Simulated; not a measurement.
Single-point calculation of RbN2 (part 1 of 2)

- system: RbN2 (6 atoms in the cell)
- method: DFT PBE, scalar-relativistic, plane waves, PAW, spin-polarised

The structure was made by swapping elements on the sites of another compound; it need not be a known phase. It belongs to a series of runs on one base structure; here: Cu2Sb type (P4/nmm, No. 129). Figures and captions count atoms from 1; the log counts them from 0 in places.

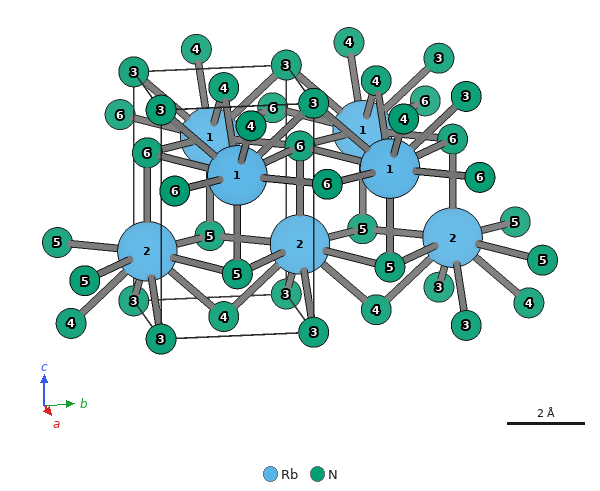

Figure 1. The structure as given in the input (ball-and-stick view of the cell of the calculation, repeated 1 × 2 × 1, seen slightly off an axis; bonded neighbours outside the cell are drawn too; atoms are numbered from 1 in the order of the input).

**Input**
```yaml
crystal:
  lattice:
    - [4.0588438131, 0.0, 0.0]
    - [0.0, 4.0588438131, 0.0]
    - [0.0, 0.0, 6.1929903973]
  atoms:
    - { symbol: Rb, position: [0.0, 0.5, 0.7] }
    - { symbol: Rb, position: [0.5, 0.0, 0.3] }
    - { symbol: "N", position: [0.0, 0.0, 0.0], spin: 1.0 }
    - { symbol: "N", position: [0.5, 0.5, 0.0], spin: 1.0 }
    - { symbol: "N", position: [0.0, 0.5, 0.27], spin: 1.0 }
    - { symbol: "N", position: [0.5, 0.0, 0.73], spin: 1.0 }
basis:
  ecutwfc: 420
kpoints:
  mp_grid: { grid: [4, 4, 4] }
hamiltonian:
  xc: pbe
scf:
  occupations: { method: gaussian, width: 0.1 }
  lower_state_search: "off"
output:
  forces: true
  stress: true
  eigenvalues: true
  populations: true
magnetization:
  spin_polarized: true
```

Run on 1 thread of Intel Xeon (Granite Rapids), 192 GiB of memory available, shared host.

Launched with:
```bash
dft run input.yaml --threads 1 --pin off --max-ram 2560MiB --backend cpu --events-out ev --progress --plain --runs-dir out
```

**What the program printed**
```
Engine: dft, x86_64-unknown-linux-gnu
Pseudopotentials: kind: paw
Pseudopotential: Rb, paw, valence charge 9, recommended cutoff 420 eV (normal), Rb.paw
Pseudopotential: N, paw, valence charge 5, recommended cutoff 420 eV (normal), N.paw
Functional definition: PBE
  parameter kappa = 0.804
  parameter beta = 0.06672455060314922
  exchange = pbe_x(kappa = kappa, mu = beta*pi^2/3)
  correlation = pbe_c(beta = beta)
Crystal: 6 atoms, lattice volume = 102.025 Å³
Basis set: ecut = 420 eV, 1989 PW (Γ), exchange–correlation on 60×60×90 points (8 copies of the dense FFT grid, shifted against one another)
Bands: 27, of which v1, the nominal top of the filled ones, is band 19 counted from 1 (18 counted from 0)
Symmetry: 16 space group operations
Space group: P4/nmm (ITA 129), of the structure as read, at distance tolerance 4.7e-5 Å
Magnetic group: BNS 129.411 (UNI 1071), of the structure as read, at distance tolerance 4.7e-5 Å
k-points: 18 of 64
Non-local potential: Rb, projectors of the file, l = 0: 3, l = 1: 2, l = 2: 2
Non-local potential: N, projectors of the file, l = 0: 2, l = 1: 2, l = 2: 1
PAW form: soft (Blöchl's): semilocal exchange-correlation on the pseudo side does not see the compensation charge
PAW one-centre angular grid: Rb, 110 points (default); XC on 64 Gauss nodes
PAW one-centre angular grid: N, 110 points (default); XC on 64 Gauss nodes
Initial density: superposition of atomic densities (chi_scale 0.1, normalization cell, long waves kept (reshape's long-wave potential 0.11 eV rms))
Starting moments: Σ|m| = 4 μB on 4 of 6 sites
Initial wavefunctions: pseudopotential atomic-orbital guess
Functional: x = pbe(κ = 0.804, μ = 0.2195149727645171), c = pbe(β = 0.06672455060314922)
SCF iter   1: F=—  HF=-8058.570576 eV  |F-HF|=—  |Δ(HF+E_count)|=         —  Δρ=7.59e-2 (↑7.59e-2 ↓7.08e-2)  dr2=4.89e1  dr2_m=5.38e-1  M=1.977 μB ∫|m|=2.028 μB  β_m=0.30  ethr=3.10e-3  ⟨swp⟩=10.5  Hψ=5385  notcnv=0
preconditioner: auto → Kerker (q_TF=auto, 2.314 Å⁻¹)  [metal: Δε(μ)=0.012 eV  Ē_g=10.533 eV  σ=0.100 eV  W_gap=0.06  n_scr=20 (ndim 8)  ℏωp=21.4 eV  f_vac=0.000  D(μ)=5.26/eV (n_scr^D=46)]
spin=Collinear: Kerker preconditioning applied to the charge; magnetization (m = ρ↑ − ρ↓) channel mixes plain (no charge-response kernel on spin).
SCF iter   2: F=—  HF=-8056.489430 eV  |F-HF|=—  |Δ(HF+E_count)|=    2.08e0  Δρ=6.95e-2 (↑6.95e-2 ↓6.41e-2)  dr2=2.62e1  dr2_m=8.62e-2  M=3.125 μB ∫|m|=3.126 μB  β_m=0.30  ethr=3.10e-3  ⟨swp⟩=3.0  Hψ=2275  notcnv=0  defer=67
SCF iter   3: F=—  HF=-8054.835121 eV  |F-HF|=—  |Δ(HF+E_count)|=    1.65e0  Δρ=3.12e-2 (↑3.12e-2 ↓2.35e-2)  dr2=8.10e0  dr2_m=7.78e-2  M=2.391 μB ∫|m|=2.394 μB  β_m=0.30  ethr=3.10e-3  ⟨swp⟩=2.9  Hψ=1835  notcnv=0  defer=59
SCF iter   4: F=—  HF=-8054.097272 eV  |F-HF|=—  |Δ(HF+E_count)|=   7.38e-1  Δρ=3.85e-2 (↑3.83e-2 ↓3.85e-2)  dr2=8.83e0  dr2_m=1.14e-1  M=3.421 μB ∫|m|=3.421 μB  β_m=1.00  ethr=3.10e-3  ⟨swp⟩=3.1  Hψ=2080  notcnv=0  defer=66
SCF iter   5: F=—  HF=-8054.006526 eV  |F-HF|=—  |Δ(HF+E_count)|=   9.07e-2  Δρ=3.23e-2 (↑3.23e-2 ↓3.01e-2)  dr2=7.75e0  dr2_m=1.01e-1  M=2.368 μB ∫|m|=2.388 μB  β_m=0.30  ethr=3.10e-3  ⟨swp⟩=2.3  Hψ=1810  notcnv=0  defer=65
SCF iter   6: F=—  HF=-8054.024286 eV  |F-HF|=—  |Δ(HF+E_count)|=   1.78e-2  Δρ=3.82e-2 (↑2.94e-2 ↓3.82e-2)  dr2=8.03e0  dr2_m=8.56e-2  M=3.561 μB ∫|m|=3.562 μB  β_m=1.00  ethr=3.10e-3  ⟨swp⟩=2.8  Hψ=1645  notcnv=0  defer=62
SCF iter   7: F=—  HF=-8053.691285 eV  |F-HF|=—  |Δ(HF+E_count)|=   3.33e-1  Δρ=9.07e-3 (↑9.07e-3 ↓7.91e-3)  dr2=2.21e-2  dr2_m=5.67e-2  M=3.657 μB ∫|m|=3.661 μB  β_m=0.30  ethr=3.10e-3  ⟨swp⟩=2.2  Hψ=1371  notcnv=0  defer=62
SCF iter   8: F=—  HF=-8053.733063 eV  |F-HF|=—  |Δ(HF+E_count)|=   4.18e-2  Δρ=1.26e-2 (↑7.96e-3 ↓1.26e-2)  dr2=1.30e-1  dr2_m=8.62e-2  M=3.908 μB ∫|m|=3.912 μB  β_m=0.30  ethr=5.82e-5  ⟨swp⟩=2.5  Hψ=1295  notcnv=0  defer=56
SCF iter   9: F=—  HF=-8053.765429 eV  |F-HF|=—  |Δ(HF+E_count)|=   3.24e-2  Δρ=1.09e-2 (↑8.39e-3 ↓1.09e-2)  dr2=1.69e-2  dr2_m=8.59e-2  M=3.982 μB ∫|m|=3.989 μB  β_m=0.30  ethr=5.82e-5  ⟨swp⟩=2.5  Hψ=1566  notcnv=0  defer=56
SCF iter  10: F=—  HF=-8053.800196 eV  |F-HF|=—  |Δ(HF+E_count)|=   3.48e-2  Δρ=1.05e-2 (↑1.01e-2 ↓1.05e-2)  dr2=8.84e-3  dr2_m=9.78e-2  M=4.100 μB ∫|m|=4.112 μB  β_m=0.30  ethr=4.46e-5  ⟨swp⟩=1.5  Hψ=1039  notcnv=0  defer=56
SCF iter  11: F=—  HF=-8053.835419 eV  |F-HF|=—  |Δ(HF+E_count)|=   3.52e-2  Δρ=1.07e-2 (↑9.46e-3 ↓1.07e-2)  dr2=7.40e-3  dr2_m=9.44e-2  M=4.183 μB ∫|m|=4.201 μB  β_m=0.30  ethr=2.33e-5  ⟨swp⟩=2.2  Hψ=1329  notcnv=0  defer=56
SCF iter  12: F=—  HF=-8053.869043 eV  |F-HF|=—  |Δ(HF+E_count)|=   3.36e-2  Δρ=1.03e-2 (↑9.30e-3 ↓1.03e-2)  dr2=9.41e-3  dr2_m=8.93e-2  M=4.240 μB ∫|m|=4.268 μB  β_m=0.30  ethr=1.95e-5  ⟨swp⟩=2.1  Hψ=1191  notcnv=0  defer=55
SCF iter  13: F=—  HF=-8053.898523 eV  |F-HF|=—  |Δ(HF+E_count)|=   2.95e-2  Δρ=9.24e-3 (↑8.99e-3 ↓9.24e-3)  dr2=8.24e-4  dr2_m=7.76e-2  M=4.260 μB ∫|m|=4.301 μB  β_m=0.30  ethr=1.95e-5  ⟨swp⟩=2.1  Hψ=1255  notcnv=0  defer=55
SCF iter  14: F=—  HF=-8053.924603 eV  |F-HF|=—  |Δ(HF+E_count)|=   2.61e-2  Δρ=8.56e-3 (↑8.56e-3 ↓8.51e-3)  dr2=1.09e-4  dr2_m=6.81e-2  M=4.272 μB ∫|m|=4.330 μB  β_m=0.30  ethr=2.17e-6  ⟨swp⟩=2.0  Hψ=1640  notcnv=0  defer=55
SCF iter  15: F=—  HF=-8053.948141 eV  |F-HF|=—  |Δ(HF+E_count)|=   2.35e-2  Δρ=8.65e-3 (↑7.78e-3 ↓8.65e-3)  dr2=4.79e-3  dr2_m=6.28e-2  M=4.283 μB ∫|m|=4.368 μB  β_m=0.30  ethr=2.87e-7  ⟨swp⟩=2.6  Hψ=1673  notcnv=0  defer=55
SCF iter  16: F=—  HF=-8053.970825 eV  |F-HF|=—  |Δ(HF+E_count)|=   2.27e-2  Δρ=9.17e-3 (↑7.06e-3 ↓9.17e-3)  dr2=2.72e-2  dr2_m=5.97e-2  M=4.285 μB ∫|m|=4.408 μB  β_m=0.30  ethr=2.87e-7  ⟨swp⟩=2.6  Hψ=1650  notcnv=0  defer=55
SCF iter  17: F=—  HF=-8053.990828 eV  |F-HF|=—  |Δ(HF+E_count)|=   2.00e-2  Δρ=9.04e-3 (↑6.58e-3 ↓9.04e-3)  dr2=3.60e-2  dr2_m=5.43e-2  M=4.273 μB ∫|m|=4.442 μB  β_m=0.30  ethr=2.87e-7  ⟨swp⟩=2.4  Hψ=1616  notcnv=0  defer=55
SCF iter  18: F=—  HF=-8054.010278 eV  |F-HF|=—  |Δ(HF+E_count)|=   1.95e-2  Δρ=9.36e-3 (↑6.08e-3 ↓9.36e-3)  dr2=6.23e-2  dr2_m=5.11e-2  M=4.256 μB ∫|m|=4.479 μB  β_m=0.30  ethr=2.87e-7  ⟨swp⟩=2.3  Hψ=1601  notcnv=0  defer=55
SCF iter  19: F=—  HF=-8054.029563 eV  |F-HF|=—  |Δ(HF+E_count)|=   1.93e-2  Δρ=9.80e-3 (↑5.86e-3 ↓9.80e-3)  dr2=1.01e-1  dr2_m=4.90e-2  M=4.229 μB ∫|m|=4.522 μB  β_m=0.30  ethr=2.87e-7  ⟨swp⟩=2.3  Hψ=1583  notcnv=0  defer=55
SCF iter  20: F=—  HF=-8054.044547 eV  |F-HF|=—  |Δ(HF+E_count)|=   1.50e-2  Δρ=9.56e-3 (↑5.66e-3 ↓9.56e-3)  dr2=1.05e-1  dr2_m=4.49e-2  M=4.192 μB ∫|m|=4.555 μB  β_m=0.30  ethr=2.87e-7  ⟨swp⟩=2.4  Hψ=1603  notcnv=0  defer=55
Mixer restart at iter 20: flushing history
spin-set hold released at iteration 20 (site moments' squared step at or under half its running peak, from the soft ceiling on): the magnetisation degrees of freedom join the quasi-Newton model from the next iteration; the mixer history was flushed
SCF iter  21: F=—  HF=-8054.050803 eV  |F-HF|=—  |Δ(HF+E_count)|=   6.26e-3  Δρ=8.11e-3 (↑8.11e-3 ↓4.73e-3)  dr2=1.57e-2  dr2_m=3.47e-2  M=4.105 μB ∫|m|=4.543 μB  β_m=0.44  ethr=2.87e-7  ⟨swp⟩=3.2  Hψ=2063  notcnv=0  defer=55
SCF iter  22: F=—  HF=-8054.065948 eV  |F-HF|=—  |Δ(HF+E_count)|=   1.51e-2  Δρ=7.02e-3 (↑5.41e-3 ↓7.02e-3)  dr2=3.21e-2  dr2_m=3.30e-2  M=4.058 μB ∫|m|=4.607 μB  β_m=0.06  ethr=2.87e-7  ⟨swp⟩=2.8  Hψ=1862  notcnv=0  defer=56
SCF iter  23: F=—  HF=-8054.074401 eV  |F-HF|=—  |Δ(HF+E_count)|=   8.45e-3  Δρ=6.67e-3 (↑6.67e-3 ↓5.05e-3)  dr2=8.77e-3  dr2_m=2.98e-2  M=3.967 μB ∫|m|=4.611 μB  β_m=0.38  ethr=2.87e-7  ⟨swp⟩=2.6  Hψ=1778  notcnv=0  defer=56
SCF iter  24: F=—  HF=-8054.104329 eV  |F-HF|=—  |Δ(HF+E_count)|=   2.99e-2  Δρ=6.30e-3 (↑6.30e-3 ↓5.40e-3)  dr2=6.71e-3  dr2_m=3.01e-2  M=3.742 μB ∫|m|=4.714 μB  β_m=0.34  ethr=2.87e-7  ⟨swp⟩=3.6  Hψ=2220  notcnv=0  defer=56
SCF iter  25: F=—  HF=-8054.142162 eV  |F-HF|=—  |Δ(HF+E_count)|=   3.78e-2  Δρ=9.21e-3 (↑9.21e-3 ↓7.35e-3)  dr2=3.53e-2  dr2_m=4.89e-2  M=3.410 μB ∫|m|=4.925 μB  β_m=0.97  ethr=2.87e-7  ⟨swp⟩=3.5  Hψ=2439  notcnv=0  defer=57
SCF iter  26: F=—  HF=-8054.212085 eV  |F-HF|=—  |Δ(HF+E_count)|=   6.99e-2  Δρ=9.54e-3 (↑9.54e-3 ↓9.48e-3)  dr2=3.45e-2  dr2_m=6.68e-2  M=2.852 μB ∫|m|=5.267 μB  β_m=0.98  ethr=2.87e-7  ⟨swp⟩=3.7  Hψ=2431  notcnv=0  defer=58
SCF iter  27: F=—  HF=-8054.259652 eV  |F-HF|=—  |Δ(HF+E_count)|=   4.76e-2  Δρ=9.04e-3 (↑7.36e-3 ↓9.04e-3)  dr2=2.98e-2  dr2_m=5.22e-2  M=2.617 μB ∫|m|=5.542 μB  β_m=0.08  ethr=2.87e-7  ⟨swp⟩=3.0  Hψ=2027  notcnv=0  defer=58
SCF iter  28: F=—  HF=-8054.265442 eV  |F-HF|=—  |Δ(HF+E_count)|=   5.79e-3  Δρ=1.36e-2 (↑1.36e-2 ↓9.43e-3)  dr2=6.85e-2  dr2_m=7.96e-2  M=2.555 μB ∫|m|=5.724 μB  β_m=0.20  ethr=2.87e-7  ⟨swp⟩=3.8  Hψ=2507  notcnv=0  defer=58
SCF iter  29: F=—  HF=-8054.208180 eV  |F-HF|=—  |Δ(HF+E_count)|=   5.73e-2  Δρ=1.03e-2 (↑1.03e-2 ↓9.01e-3)  dr2=4.86e-2  dr2_m=6.60e-2  M=2.873 μB ∫|m|=5.230 μB  β_m=0.32  ethr=2.87e-7  ⟨swp⟩=3.9  Hψ=2652  notcnv=0  defer=59
SCF iter  30: F=—  HF=-8054.048299 eV  |F-HF|=—  |Δ(HF+E_count)|=   1.60e-1  Δρ=8.39e-3 (↑7.98e-3 ↓8.39e-3)  dr2=4.14e-2  dr2_m=4.07e-2  M=4.281 μB ∫|m|=4.855 μB  β_m=0.66  ethr=2.87e-7  ⟨swp⟩=4.0  Hψ=3043  notcnv=0  defer=58
SCF iter  31: F=—  HF=-8054.112251 eV  |F-HF|=—  |Δ(HF+E_count)|=   6.40e-2  Δρ=7.56e-3 (↑7.56e-3 ↓7.20e-3)  dr2=3.08e-2  dr2_m=3.57e-2  M=3.731 μB ∫|m|=4.891 μB  β_m=0.67  ethr=2.87e-7  ⟨swp⟩=3.8  Hψ=2651  notcnv=0  defer=56
SCF iter  32: F=—  HF=-8054.094370 eV  |F-HF|=—  |Δ(HF+E_count)|=   1.79e-2  Δρ=7.86e-3 (↑7.26e-3 ↓7.86e-3)  dr2=3.52e-2  dr2_m=3.50e-2  M=3.902 μB ∫|m|=4.906 μB  β_m=0.14  ethr=2.87e-7  ⟨swp⟩=2.8  Hψ=1819  notcnv=0  defer=56
SCF iter  33: F=—  HF=-8054.125373 eV  |F-HF|=—  |Δ(HF+E_count)|=   3.10e-2  Δρ=7.96e-3 (↑7.96e-3 ↓7.85e-3)  dr2=4.02e-2  dr2_m=3.61e-2  M=3.560 μB ∫|m|=4.906 μB  β_m=0.55  ethr=2.87e-7  ⟨swp⟩=3.7  Hψ=2397  notcnv=0  defer=56
SCF iter  34: F=—  HF=-8054.135355 eV  |F-HF|=—  |Δ(HF+E_count)|=   9.98e-3  Δρ=9.20e-3 (↑9.03e-3 ↓9.20e-3)  dr2=5.80e-2  dr2_m=4.67e-2  M=3.491 μB ∫|m|=4.989 μB  β_m=0.20  ethr=2.87e-7  ⟨swp⟩=3.1  Hψ=1902  notcnv=0  defer=56
SCF iter  35: F=—  HF=-8054.077448 eV  |F-HF|=—  |Δ(HF+E_count)|=   5.79e-2  Δρ=7.75e-3 (↑7.43e-3 ↓7.75e-3)  dr2=3.52e-2  dr2_m=3.50e-2  M=4.052 μB ∫|m|=4.885 μB  β_m=0.04  ethr=2.87e-7  ⟨swp⟩=3.4  Hψ=2308  notcnv=0  defer=56
SCF iter  36: F=—  HF=-8054.126595 eV  |F-HF|=—  |Δ(HF+E_count)|=   4.91e-2  Δρ=8.98e-3 (↑8.20e-3 ↓8.98e-3)  dr2=4.64e-2  dr2_m=4.12e-2  M=3.609 μB ∫|m|=4.958 μB  β_m=0.09  ethr=2.87e-7  ⟨swp⟩=3.1  Hψ=2270  notcnv=0  defer=56
SCF iter  37: F=—  HF=-8054.326863 eV  |F-HF|=—  |Δ(HF+E_count)|=   2.00e-1  Δρ=1.22e-2 (↑6.85e-3 ↓1.22e-2)  dr2=4.81e-2  dr2_m=7.30e-2  M=1.918 μB ∫|m|=6.244 μB  β_m=0.25  ethr=2.87e-7  ⟨swp⟩=4.8  Hψ=3403  notcnv=0  defer=60
SCF iter  38: F=—  HF=-8054.108742 eV  |F-HF|=—  |Δ(HF+E_count)|=   2.18e-1  Δρ=6.89e-3 (↑6.89e-3 ↓6.81e-3)  dr2=2.18e-2  dr2_m=3.58e-2  M=3.715 μB ∫|m|=4.908 μB  β_m=0.32  ethr=2.87e-7  ⟨swp⟩=4.6  Hψ=3433  notcnv=0  defer=80
SCF iter  39: F=—  HF=-8053.853008 eV  |F-HF|=—  |Δ(HF+E_count)|=   2.56e-1  Δρ=1.89e-2 (↑1.89e-2 ↓1.28e-2)  dr2=2.82e-1  dr2_m=8.87e-2  M=5.760 μB ∫|m|=5.766 μB  β_m=0.74  ethr=2.87e-7  ⟨swp⟩=5.0  Hψ=3540  notcnv=0  defer=80  recentre
SCF iter  40: F=—  HF=-8054.191303 eV  |F-HF|=—  |Δ(HF+E_count)|=   3.38e-1  Δρ=1.16e-2 (↑1.14e-2 ↓1.16e-2)  dr2=1.00e-1  dr2_m=6.61e-2  M=3.053 μB ∫|m|=5.143 μB  β_m=0.87  ethr=2.87e-7  ⟨swp⟩=5.0  Hψ=3850  notcnv=0  defer=58
SCF iter  41: F=—  HF=-8054.086303 eV  |F-HF|=—  |Δ(HF+E_count)|=   1.05e-1  Δρ=5.73e-3 (↑5.73e-3 ↓5.65e-3)  dr2=3.78e-3  dr2_m=2.97e-2  M=3.895 μB ∫|m|=4.826 μB  β_m=0.83  ethr=2.87e-7  ⟨swp⟩=4.1  Hψ=2744  notcnv=0  defer=62
SCF iter  42: F=—  HF=-8053.923784 eV  |F-HF|=—  |Δ(HF+E_count)|=   1.63e-1  Δρ=7.05e-3 (↑7.05e-3 ↓6.39e-3)  dr2=6.66e-3  dr2_m=3.87e-2  M=4.950 μB ∫|m|=5.064 μB  β_m=0.05  ethr=2.87e-7  ⟨swp⟩=4.3  Hψ=2971  notcnv=0  defer=62
SCF iter  43: F=—  HF=-8053.971803 eV  |F-HF|=—  |Δ(HF+E_count)|=   4.80e-2  Δρ=8.90e-3 (↑8.90e-3 ↓8.80e-3)  dr2=1.62e-2  dr2_m=6.55e-2  M=4.517 μB ∫|m|=4.834 μB  β_m=0.52  ethr=2.87e-7  ⟨swp⟩=3.4  Hψ=2666  notcnv=0  defer=55
SCF iter  44: F=—  HF=-8053.868283 eV  |F-HF|=—  |Δ(HF+E_count)|=   1.04e-1  Δρ=6.07e-3 (↑6.07e-3 ↓4.75e-3)  dr2=7.59e-3  dr2_m=2.46e-2  M=5.554 μB ∫|m|=5.576 μB  β_m=0.61  ethr=2.87e-7  ⟨swp⟩=4.4  Hψ=2977  notcnv=0  defer=52
SCF iter  45: F=—  HF=-8053.739864 eV  |F-HF|=—  |Δ(HF+E_count)|=   1.28e-1  Δρ=1.29e-2 (↑1.29e-2 ↓1.00e-2)  dr2=4.77e-2  dr2_m=9.32e-2  M=5.942 μB ∫|m|=5.945 μB  β_m=0.09  ethr=2.87e-7  ⟨swp⟩=4.6  Hψ=2879  notcnv=0  defer=52  recentre
```

Cost: the PBE single point behind this (6 atoms in its input) took 41 s of wall time on one thread of Intel Xeon 6975P-C (Granite Rapids). The machine was shared with other jobs. The program was a development build.
